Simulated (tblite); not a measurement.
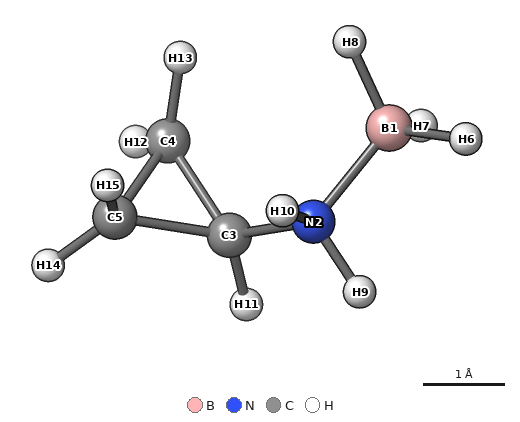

Starting structure of C3H10BN. Style: ball-and-stick. Shown at a tilt.

The calculation used tblite 0.8.0, GFN2-xTB geometry optimisation, gas phase.

```xyz
15

B    -1.7524   -0.1898    0.4439
N    -0.7920    0.5703   -0.4532
C     0.4479   -0.1399   -0.7041
C     1.1820   -0.7877    0.4055
C     1.6970    0.5156   -0.1574
H    -2.8186    0.3838    0.3572
H    -1.8990   -1.3230    0.1399
H    -1.4368   -0.1318    1.6057
H    -1.2685    0.7282   -1.3617
H    -0.6388    1.5122   -0.0296
H     0.4740   -0.5957   -1.7242
H     1.7939   -1.7056    0.1979
H     0.8344   -0.6669    1.4801
H     2.6502    0.4170   -0.7120
H     1.5222    1.4214    0.4903
```

**What does the optimiser find from here?**

The energy falls by 59.0 kJ/mol in 93 geometry steps. The largest move after the best rigid fit is that of H7, 1.00 Å. Largest moves by element: H 1.00 Å, C 0.44 Å, B 0.41 Å, N 0.28 Å. Some distances before and after: B1–N2 1.518 → 1.654 Å, C4–H13 1.136 → 1.079 Å, C5–H15 1.127 → 1.080 Å, C3–H11 1.118 → 1.082 Å. Bond angles that change, for instance: N2–B1–H7 114.0° → 105.9°, H6–B1–H8 106.0° → 113.1°, C5–C4–H13 111.4° → 118.2°. Among other motions, torsion angles change about N2–C3 by about 50°.

The structure at the end:

```xyz
15

B    -2.0581   -0.3420    0.2197
N    -0.7402    0.5757   -0.1777
C     0.4503   -0.1868   -0.4719
C     1.4049   -0.4914    0.6353
C     1.7954    0.4772   -0.4449
H    -2.9218    0.4495    0.4432
H    -2.2847   -1.0181   -0.7347
H    -1.7444   -0.9731    1.1779
H    -1.0211    1.1341   -0.9792
H    -0.5788    1.1964    0.6099
H     0.2575   -0.9524   -1.2112
H     1.8742   -1.4619    0.6571
H     1.1818   -0.0996    1.6160
H     2.5363    0.1739   -1.1681
H     1.8443    1.5268   -0.1932
```

After the run, drawn alike:

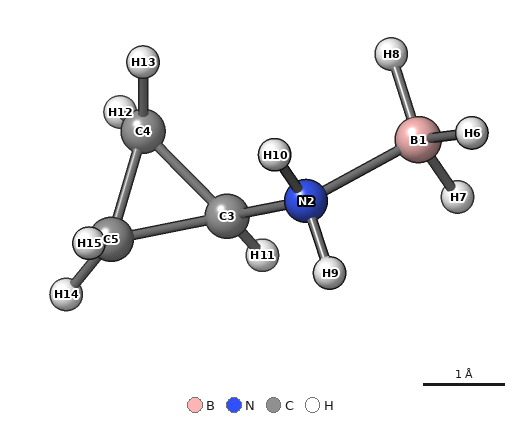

Time and hardware: the GFN2-xTB geometry optimisation behind this (15 atoms in its input) needed 0.63 s of wall time on one thread of Arm Neoverse N1, with a peak memory of 0.18 GiB. The host was shared with other jobs, which can slow a run.
